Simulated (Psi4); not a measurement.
Geometry relaxation of C2H5B (charge −1) (part 1 of 3)

- system: C2H5B, charge −1, multiplicity 2, SMILES [BH2-]C=C
- method: HF/3-21G, UHF (Psi4 1.11)

The geometry comes from this level: GFN2-xTB.

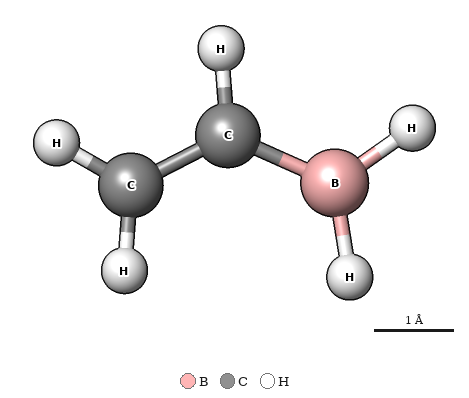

*The input geometry (ball-and-stick view, seen on its broad side).*

Bond lengths as drawn: B–C 1.49 Å, B–H 1.21 Å, C–C 1.39 Å and C–H 1.08 to 1.10 Å.

**Input file (c2h5b_ase.py)**
```python
import numpy as np
from ase.calculators.psi4 import Psi4
from ase import Atoms
from ase.optimize import FIRE

a = Atoms(['B', 'C', 'C', 'H', 'H', 'H', 'H', 'H'], positions=[
    [-0.810130, 0.809440, -0.644060],
    [0.290240, 0.287490, 0.210610],
    [0.619240, -1.032740, 0.503540],
    [-1.593090, 0.092380, -1.217680],
    [-0.968170, 2.001440, -0.801120],
    [0.963120, 1.012180, 0.697910],
    [1.449170, -1.309590, 1.150630],
    [0.049630, -1.860600, 0.100170],
])
calc = Psi4(atoms=a, method='scf', basis='3-21G', memory='1600MB', num_threads=1, charge=-1, multiplicity=2, label='psi4-calc', reference='uhf')
a.calc = calc

opt = FIRE(a)
done = opt.run(fmax=0.01, steps=60)
print('converged:', done)
for s, p in zip(a.symbols, a.positions):
    print(f'{s:2s} {p[0]:12.6f} {p[1]:12.6f} {p[2]:12.6f}')
```

Run on 1 thread of Intel Xeon (Granite Rapids), 64 GiB of memory available, shared host.

Command:
```bash
python c2h5b_ase.py
```

**Log**
```
gradient() will perform analytic gradient computation.

   => Loading Basis Set <=

    Name: 3-21G
    Role: ORBITAL
    Keyword: BASIS

         ---------------------------------------------------------
                                   SCF
                              UHF Reference
                        1 Threads,   1525 MiB Core
         ---------------------------------------------------------

  ==> Geometry <==

    Molecular point group: c1
    Full point group: C1

    Geometry (in Angstrom), charge = -1, multiplicity = 2:

       Center              X                  Y                   Z               Mass
    ------------   -----------------  -----------------  -----------------  -----------------
         B           -0.863878516180     0.821657335960    -0.685417053258    11.009305360000
         C            0.252778146027     0.287769881004     0.182774165938    12.000000000000
         C            0.570539968082    -1.037059045114     0.469235261671    12.000000000000
         H           -1.644620759453     0.077715181428    -1.255661618649     1.007825032230
         H           -1.024729809127     2.019431280077    -0.846459719970     1.007825032230
         H            0.909452979915     1.015110003634     0.658609138874     1.007825032230
         H            1.396964751288    -1.313825438311     1.108348210247     1.007825032230
         H           -0.003316242508    -1.852415142929     0.059176110506     1.007825032230

  Running in c1 symmetry.

  Rotational constants: A =      1.78364  B =      0.31269  C =      0.26605 [cm^-1]
  Rotational constants: A =  53472.11883  B =   9374.10660  C =   7975.87074 [MHz]
  Nuclear repulsion =   57.094961474290933

  Charge       = -1
  Multiplicity = 2
  Electrons    = 23
  Nalpha       = 12
  Nbeta        = 11

  ==> Algorithm <==

  SCF Algorithm Type is DF.
  DIIS enabled.
  MOM disabled.
  Fractional occupation disabled.
  Guess Type is SAD.
  Energy threshold   = 1.00e-08
  Density threshold  = 1.00e-08
  Integral threshold = 1.00e-12

  ==> Primary Basis <==

  Basis Set: 3-21G
    Blend: 3-21G
    Number of shells: 25
    Number of basis functions: 37
    Number of Cartesian functions: 37
    Spherical Harmonics?: false
    Max angular momentum: 1

   => Loading Basis Set <=

    Name: (3-21G AUX)
    Role: JKFIT
    Keyword: DF_BASIS_SCF

  ==> Integral Setup <==

  DFHelper Memory: AOs need 0.005 GiB; user supplied 1.118 GiB.
  SCF_SUBTYPE=INCORE selected. In-core MEM_DF algorithm will be used.
  Using in-core AOs.

  ==> MemDFJK: Density-Fitted J/K Matrices <==

    J tasked:                   Yes
    K tasked:                   Yes
    wK tasked:                   No
    Memory [MiB]:              1144
    Algorithm:                 Core
    Schwarz Cutoff:           1E-12
    Mask sparsity (%):       0.5844
    Fitting Condition:        1E-10

   => Auxiliary Basis Set <=

  Basis Set: (3-21G AUX)
    Blend: DEF2-UNIVERSAL-JKFIT
    Number of shells: 105
    Number of basis functions: 367
    Number of Cartesian functions: 367
    Spherical Harmonics?: false
    Max angular momentum: 4

  Minimum eigenvalue in the overlap matrix is 1.4288998667E-02.
  Reciprocal condition number of the overlap matrix is 3.4433712565E-03.
    Using symmetric orthogonalization.

  ==> Pre-Iterations <==

  SCF Guess: Superposition of Atomic Densities via on-the-fly atomic UHF (no occupation information).

   -------------------------
    Irrep   Nso     Nmo
   -------------------------
     A         37      37
   -------------------------
    Total      37      37
   -------------------------

  ==> Iterations <==

                           Total Energy        Delta E     RMS |[F,P]|

   @DF-UHF iter SAD:  -101.61703330432340   -1.01617e+02   0.00000e+00
   @DF-UHF iter   1:  -102.58168070294867   -9.64647e-01   9.80042e-03 ADIIS/DIIS
   @DF-UHF iter   2:  -102.66184685195205   -8.01661e-02   4.09662e-03 ADIIS/DIIS
   @DF-UHF iter   3:  -102.67515691459039   -1.33101e-02   9.43323e-04 ADIIS/DIIS
   @DF-UHF iter   4:  -102.67760238336024   -2.44547e-03   6.15527e-04 ADIIS/DIIS
   @DF-UHF iter   5:  -102.67901917882848   -1.41680e-03   4.15342e-04 ADIIS/DIIS
   @DF-UHF iter   6:  -102.68030401501112   -1.28484e-03   1.32377e-04 ADIIS/DIIS
   @DF-UHF iter   7:  -102.68040255467028   -9.85397e-05   6.82949e-05 DIIS
   @DF-UHF iter   8:  -102.68041766427379   -1.51096e-05   2.47763e-05 DIIS
   @DF-UHF iter   9:  -102.68042044303571   -2.77876e-06   9.02248e-06 DIIS
   @DF-UHF iter  10:  -102.68042087684799   -4.33812e-07   3.50210e-06 DIIS
   @DF-UHF iter  11:  -102.68042095058621   -7.37382e-08   1.22633e-06 DIIS
   @DF-UHF iter  12:  -102.68042095731742   -6.73121e-09   5.15577e-07 DIIS
   @DF-UHF iter  13:  -102.68042095845534   -1.13792e-09   1.46075e-07 DIIS
   @DF-UHF iter  14:  -102.68042095853298   -7.76339e-11   2.85689e-08 DIIS
   @DF-UHF iter  15:  -102.68042095853502   -2.04636e-12   9.26531e-09 DIIS
  Energy and wave function converged.

  ==> Post-Iterations <==

   @Spin Contamination Metric:   1.397971306E-01
   @S^2 Expected:                7.500000000E-01
   @S^2 Observed:                8.897971306E-01
   @S   Expected:                5.000000000E-01
   @S   Observed:                5.000000000E-01

    Orbital Energies [Eh]
    ---------------------

    Alpha Occupied:

       1A    -10.949335     2A    -10.912284     3A     -7.255621
       4A     -0.796987     5A     -0.582900     6A     -0.440657
       7A     -0.385687     8A     -0.320079     9A     -0.224671
      10A     -0.203887    11A     -0.198914    12A     -0.002642

    Alpha Virtual:

      13A      0.443529    14A      0.476865    15A      0.515775
      16A      0.550085    17A      0.577537    18A      0.611616
      19A      0.640419    20A      0.747980    21A      0.919614
      22A      0.920300    23A      0.982928    24A      1.099312
      25A      1.193528    26A      1.210419    27A      1.286544
      28A      1.363626    29A      1.509454    30A      1.547239
      31A      1.560198    32A      1.599906    33A      1.664799
      34A      1.693366    35A      1.893683    36A      1.979887
      37A      2.283935

    Beta Occupied:

       1A    -10.931823     2A    -10.923003     3A     -7.245821
       4A     -0.776217     5A     -0.559562     6A     -0.420509
       7A     -0.370546     8A     -0.312780     9A     -0.226020
      10A     -0.197916    11A     -0.138686

    Beta Virtual:

      12A      0.361451    13A      0.478878    14A      0.486379
      15A      0.522474    16A      0.557380    17A      0.599932
      18A      0.629319    19A      0.646482    20A      0.754314
      21A      0.929677    22A      0.998880    23A      1.001528
      24A      1.110376    25A      1.217637    26A      1.273515
      27A      1.292854    28A      1.339996    29A      1.512412
      30A      1.556650    31A      1.561886    32A      1.596793
      33A      1.662442    34A      1.693033    35A      1.896562
      36A      2.001721    37A      2.281195

    Final Occupation by Irrep:
              A
    DOCC [    11 ]
    SOCC [     1 ]
    NA   [    12 ]
    NB   [    11 ]

  @DF-UHF Final Energy:  -102.68042095853502

   => Energetics <=

    Nuclear Repulsion Energy =             57.0949614742909333
    One-Electron Energy =                -255.1742172318282940
    Two-Electron Energy =                  95.3988347990023442
    Total Energy =                       -102.6804209585350236

  UHF NO Occupations:
  HONO-2 :   10  A 1.9976242
  HONO-1 :   11  A 1.9350302
  HONO-0 :   12  A 1.0000000
  LUNO+0 :   13  A 0.0649698
  LUNO+1 :   14  A 0.0023758
  LUNO+2 :   15  A 0.0017974
  LUNO+3 :   16  A 0.0007760

Computation Completed

Properties will be evaluated at   0.000000,   0.000000,   0.000000 [a0]

Properties computed using the SCF density matrix

 Multipole Moments:

 ------------------------------------------------------------------------------------
     Multipole            Electronic (a.u.)      Nuclear  (a.u.)        Total (a.u.)
 ------------------------------------------------------------------------------------

 L = 1.  Multiply by 2.5417464519 to convert [e a0] to [Debye]
 Dipole X            :          0.5409183            0.4804950            1.0214133
 Dipole Y            :         -0.0073151           -0.8341864           -0.8415015
 Dipole Z            :          0.4110811            0.3949214            0.8060025
 Magnitude           :                                                    1.5495322

 ------------------------------------------------------------------------------------

	total time  =          0 seconds =       0.00 minutes

         ------------------------------------------------------------
                                   SCF GRAD
         ------------------------------------------------------------

  ==> Geometry <==

    Molecular point group: c1
    Full point group: C1

    Geometry (in Angstrom), charge = -1, multiplicity = 2:

       Center              X                  Y                   Z               Mass
    ------------   -----------------  -----------------  -----------------  -----------------
         B           -0.863878516180     0.821657335960    -0.685417053258    11.009305360000
         C            0.252778146027     0.287769881004     0.182774165938    12.000000000000
         C            0.570539968082    -1.037059045114     0.469235261671    12.000000000000
         H           -1.644620759453     0.077715181428    -1.255661618649     1.007825032230
         H           -1.024729809127     2.019431280077    -0.846459719970     1.007825032230
         H            0.909452979915     1.015110003634     0.658609138874     1.007825032230
         H            1.396964751288    -1.313825438311     1.108348210247     1.007825032230
         H           -0.003316242508    -1.852415142929     0.059176110506     1.007825032230

  Nuclear repulsion =   57.094961474290933

  ==> Basis Set <==

  Basis Set: 3-21G
    Blend: 3-21G
    Number of shells: 25
    Number of basis functions: 37
    Number of Cartesian functions: 37
    Spherical Harmonics?: false
    Max angular momentum: 1

  ==> DFJKGrad: Density-Fitted SCF Gradients <==

    Gradient:                    1
    J tasked:                  Yes
    K tasked:                  Yes
    wK tasked:                  No
    Integrals threads:           1
    Memory [MiB]:             1144
    Schwarz Cutoff:          1E-12
    Fitting Condition:       1E-10

   => Auxiliary Basis Set <=

  Basis Set: (3-21G AUX)
    Blend: DEF2-UNIVERSAL-JKFIT
    Number of shells: 105
    Number of basis functions: 367
    Number of Cartesian functions: 367
    Spherical Harmonics?: false
    Max angular momentum: 4

  -Total Gradient:
     Atom            X                  Y                   Z
    ------   -----------------  -----------------  -----------------
       1        0.000012777516     0.000039560872    -0.000007257095
       2       -0.000027718523    -0.000095313915    -0.000029273658
       3        0.000019792899    -0.000045633923     0.000036972759
       4       -0.000080725634     0.000049604855    -0.000068206600
       5        0.000003758573     0.000111800872     0.000028014390
       6       -0.000012971357     0.000078066614    -0.000033120630
       7        0.000052469635     0.000035550951     0.000051505260
       8        0.000032616891    -0.000173636326     0.000021365574

	total time  =          0 seconds =       0.00 minutes
```

**Standard output**
```
Step     Time          Energy          fmax
FIRE:    0 18:19:04    -2794.058961        1.041486
FIRE:    1 18:19:05    -2794.071629        0.305955
FIRE:    2 18:19:05    -2794.069890        0.703534
FIRE:    3 18:19:05    -2794.072077        0.541013
FIRE:    4 18:19:06    -2794.074636        0.261242
FIRE:    5 18:19:06    -2794.075558        0.104991
FIRE:    6 18:19:06    -2794.075584        0.103200
FIRE:    7 18:19:07    -2794.075633        0.100600
FIRE:    8 18:19:07    -2794.075697        0.096761
FIRE:    9 18:19:08    -2794.075768        0.091731
FIRE:   10 18:19:08    -2794.075839        0.085575
FIRE:   11 18:19:08    -2794.075904        0.078399
FIRE:   12 18:19:09    -2794.075963        0.070393
FIRE:   13 18:19:09    -2794.076023        0.060881
FIRE:   14 18:19:09    -2794.076088        0.050083
FIRE:   15 18:19:10    -2794.076162        0.051842
FIRE:   16 18:19:10    -2794.076241        0.041513
FIRE:   17 18:19:11    -2794.076311        0.026263
FIRE:   18 18:19:11    -2794.076351        0.020855
FIRE:   19 18:19:11    -2794.076361        0.036935
FIRE:   20 18:19:12    -2794.076364        0.035025
FIRE:   21 18:19:12    -2794.076368        0.031326
FIRE:   22 18:19:12    -2794.076374        0.026092
FIRE:   23 18:19:13    -2794.076380        0.019687
FIRE:   24 18:19:13    -2794.076386        0.018721
FIRE:   25 18:19:14    -2794.076391        0.017967
FIRE:   26 18:19:14    -2794.076395        0.017166
FIRE:   27 18:19:14    -2794.076398        0.018685
FIRE:   28 18:19:15    -2794.076403        0.022039
FIRE:   29 18:19:15    -2794.076409        0.022149
FIRE:   30 18:19:16    -2794.076417        0.018241
FIRE:   31 18:19:16    -2794.076427        0.012838
FIRE:   32 18:19:16    -2794.076436        0.012168
FIRE:   33 18:19:17    -2794.076444        0.015536
FIRE:   34 18:19:17    -2794.076453        0.018959
FIRE:   35 18:19:18    -2794.076466        0.015302
FIRE:   36 18:19:18    -2794.076481        0.011793
FIRE:   37 18:19:18    -2794.076495        0.013261
FIRE:   38 18:19:19    -2794.076513        0.012327
FIRE:   39 18:19:19    -2794.076533        0.011256
FIRE:   40 18:19:20    -2794.076550        0.013730
FIRE:   41 18:19:20    -2794.076572        0.009151
converged: True
B     -0.813026     0.819359    -0.646743
C      0.303631     0.285472     0.221449
C      0.621392    -1.039357     0.507910
H     -1.593768     0.075417    -1.216987
H     -0.973877     2.017133    -0.807785
H      0.960305     1.012812     0.697284
H      1.447817    -1.316123     1.147023
H      0.047536    -1.854713     0.097851
```

**Trajectory as extended XYZ (Å, eV, eV/Å), 42 frames, from step=0 to step=41**
```
8
Properties=species:S:1:pos:R:3:forces:R:3 step=0 energy=-2794.05898
B    -0.8101    0.8094   -0.6441   -0.3128   0.3940  -0.2493
C     0.2902    0.2875    0.2106    0.8336   0.0423   0.6229
C     0.6192   -1.0327    0.5035    0.0903  -0.4421   0.1002
H    -1.5931    0.0924   -1.2177   -0.1520  -0.2417  -0.1066
H    -0.9682    2.0014   -0.8011   -0.0220   0.1716  -0.0249
H     0.9631    1.0122    0.6979   -0.3134  -0.1779  -0.2263
H     1.4492   -1.3096    1.1506   -0.1895   0.1172  -0.1572
H     0.0496   -1.8606    0.1002    0.0658   0.1367   0.0414
8
Properties=species:S:1:pos:R:3:forces:R:3 step=1 energy=-2794.07165
B    -0.8150    0.8135   -0.6479    0.0002   0.1458  -0.0039
C     0.2968    0.2880    0.2155    0.2000  -0.1765   0.1498
C     0.6184   -1.0370    0.5032    0.0731  -0.0679   0.0725
H    -1.5964    0.0901   -1.2201   -0.1224  -0.1988  -0.0854
H    -0.9701    2.0033   -0.8027   -0.0385   0.2254  -0.0391
H     0.9582    1.0105    0.6943   -0.0523   0.0177  -0.0350
H     1.4455   -1.3083    1.1477   -0.0578   0.0111  -0.0524
H     0.0485   -1.8591    0.0992   -0.0022   0.0432  -0.0066
8
Properties=species:S:1:pos:R:3:forces:R:3 step=2 energy=-2794.06991
B    -0.8204    0.8194   -0.6522    0.2706  -0.1623   0.2104
C     0.3043    0.2866    0.2210   -0.5020  -0.3192  -0.3756
C     0.6176   -1.0414    0.5030    0.0101   0.2827   0.0090
H    -1.6018    0.0859   -1.2242   -0.0422  -0.0964  -0.0275
H    -0.9734    2.0082   -0.8054   -0.0447   0.2424  -0.0441
H     0.9522    1.0096    0.6898    0.2414   0.2234   0.1802
H     1.4405   -1.3066    1.1436    0.1309  -0.1207   0.0975
H     0.0466   -1.8568    0.0975   -0.0641  -0.0499  -0.0498
8
Properties=species:S:1:pos:R:3:forces:R:3 step=3 energy=-2794.07210
B    -0.8195    0.8191   -0.6516    0.2106  -0.1325   0.1638
C     0.3033    0.2860    0.2202   -0.3926  -0.2266  -0.2952
C     0.6178   -1.0406    0.5032    0.0061   0.2004   0.0085
H    -1.6018    0.0857   -1.2241   -0.0341  -0.0881  -0.0217
H    -0.9733    2.0089   -0.8054   -0.0380   0.2160  -0.0382
H     0.9530    1.0103    0.6904    0.1837   0.1680   0.1381
H     1.4410   -1.3068    1.1440    0.1134  -0.1043   0.0835
H     0.0466   -1.8568    0.0975   -0.0489  -0.0328  -0.0388
8
Properties=species:S:1:pos:R:3:forces:R:3 step=4 energy=-2794.07466
B    -0.8180    0.8186   -0.6504    0.1023  -0.0768   0.0795
C     0.3013    0.2848    0.2187   -0.1997  -0.0706  -0.1530
C     0.6181   -1.0391    0.5034    0.0004   0.0591   0.0086
H    -1.6017    0.0855   -1.2240   -0.0196  -0.0730  -0.0111
H    -0.9732    2.0103   -0.8054   -0.0261   0.1673  -0.0277
H     0.9543    1.0115    0.6914    0.0843   0.0737   0.0654
H     1.4419   -1.3071    1.1447    0.0814  -0.0751   0.0581
H     0.0466   -1.8568    0.0975   -0.0230  -0.0045  -0.0200
8
Properties=species:S:1:pos:R:3:forces:R:3 step=5 energy=-2794.07558
B    -0.8162    0.8180   -0.6490   -0.0321  -0.0022  -0.0253
C     0.2990    0.2837    0.2169    0.0327   0.0979   0.0192
C     0.6185   -1.0376    0.5038   -0.0030  -0.0968   0.0107
H    -1.6015    0.0851   -1.2239   -0.0015  -0.0540   0.0021
H    -0.9731    2.0122   -0.8055   -0.0115   0.1028  -0.0145
H     0.9560    1.0130    0.6926   -0.0300  -0.0330  -0.0183
H     1.4432   -1.3076    1.1455    0.0398  -0.0394   0.0253
H     0.0466   -1.8567    0.0975    0.0056   0.0248   0.0008
8
Properties=species:S:1:pos:R:3:forces:R:3 step=6 energy=-2794.07561
B    -0.8162    0.8180   -0.6490   -0.0310  -0.0011  -0.0245
C     0.2990    0.2837    0.2169    0.0307   0.0920   0.0179
C     0.6185   -1.0376    0.5038   -0.0022  -0.0910   0.0111
H    -1.6015    0.0851   -1.2239   -0.0015  -0.0539   0.0021
H    -0.9731    2.0123   -0.8055   -0.0115   0.1015  -0.0146
H     0.9560    1.0129    0.6926   -0.0284  -0.0312  -0.0171
H     1.4432   -1.3076    1.1455    0.0392  -0.0396   0.0249
H     0.0466   -1.8567    0.0975    0.0046   0.0232   0.0002
8
Properties=species:S:1:pos:R:3:forces:R:3 step=7 energy=-2794.07566
B    -0.8162    0.8179   -0.6491   -0.0290   0.0010  -0.0230
C     0.2990    0.2838    0.2170    0.0269   0.0807   0.0155
C     0.6185   -1.0377    0.5038   -0.0006  -0.0797   0.0118
H    -1.6015    0.0850   -1.2239   -0.0014  -0.0535   0.0021
H    -0.9731    2.0124   -0.8055   -0.0117   0.0988  -0.0146
H     0.9559    1.0129    0.6926   -0.0251  -0.0276  -0.0148
H     1.4432   -1.3077    1.1456    0.0381  -0.0400   0.0241
H     0.0466   -1.8567    0.0975    0.0028   0.0202  -0.0011
8
Properties=species:S:1:pos:R:3:forces:R:3 step=8 energy=-2794.07572
B    -0.8163    0.8179   -0.6491   -0.0260   0.0040  -0.0209
C     0.2991    0.2840    0.2170    0.0214   0.0646   0.0120
C     0.6185   -1.0379    0.5038    0.0017  -0.0637   0.0128
H    -1.6015    0.0849   -1.2239   -0.0013  -0.0530   0.0022
H    -0.9732    2.0126   -0.8055   -0.0118   0.0949  -0.0146
H     0.9559    1.0128    0.6925   -0.0206  -0.0225  -0.0116
H     1.4433   -1.3078    1.1456    0.0365  -0.0404   0.0229
H     0.0466   -1.8566    0.0975    0.0002   0.0160  -0.0029
8
Properties=species:S:1:pos:R:3:forces:R:3 step=9 energy=-2794.07579
B    -0.8164    0.8179   -0.6492   -0.0224   0.0078  -0.0183
C     0.2992    0.2842    0.2170    0.0146   0.0449   0.0077
C     0.6185   -1.0381    0.5038    0.0045  -0.0443   0.0141
H    -1.6015    0.0848   -1.2239   -0.0011  -0.0522   0.0023
H    -0.9732    2.0129   -0.8056   -0.0120   0.0898  -0.0146
H     0.9558    1.0128    0.6925   -0.0150  -0.0161  -0.0076
H     1.4434   -1.3079    1.1457    0.0343  -0.0408   0.0214
H     0.0467   -1.8566    0.0975   -0.0029   0.0109  -0.0049
```

The Psi4 run behind this (8 atoms in its input) needed 17 s of wall time on one thread of Intel Xeon 6975P-C (Granite Rapids). The machine was shared, so the time is rough.
